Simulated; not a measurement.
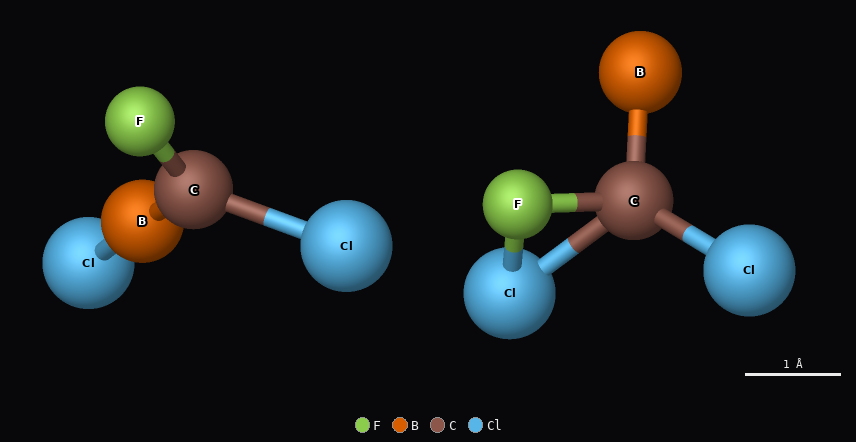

Two geometries of BCCl$_{2}$F, drawn at one scale. One is the start of a relaxation, the other its converged end. Style: ball-and-stick. Shown at a tilt.

Level of theory: RKS PBE-D4/def2-SVP. Set-up: force threshold 0.03 eV/Å; at most 250 steps.

Which of the two is the end point?

The left one is the relaxed one. The B atom moves most after the best rigid fit: 1.75 Å. By element the largest moves are B 1.75 Å, Cl 1.60 Å, F 1.49 Å, C 0.70 Å. Among the contacts that change: Cl–F 1.467 → 4.096 Å, C–Cl 1.722 → 3.103 Å, Cl–Cl 2.959 → 4.155 Å, B–Cl 2.710 → 1.690 Å. New bonds form, among them: B–Cl (2.71 → 1.69 Å). Bonds break, among them: Cl–F (1.47 → 4.10 Å), C–Cl (1.72 → 3.10 Å). Bond angles that change, for instance: F–C–B 100.1° → 128.4°, B–C–Cl 120.8° → 116.5°, F–C–Cl 112.8° → 115.1°. After 29 accepted moves (32 points after the start) the energy has fallen by 1400.3 kJ/mol. Largest force component: 24 eV/Å at the start, 0.028 eV/Å at the end. The line search rejected the trial steps at points 19, 28, 31 of the run, counted from 0. The forces were under the threshold at step 10 (counted from 0), but the run went on from there. Cost: 21 s on 2 threads of Intel Xeon 6975P-C, on a shared host.
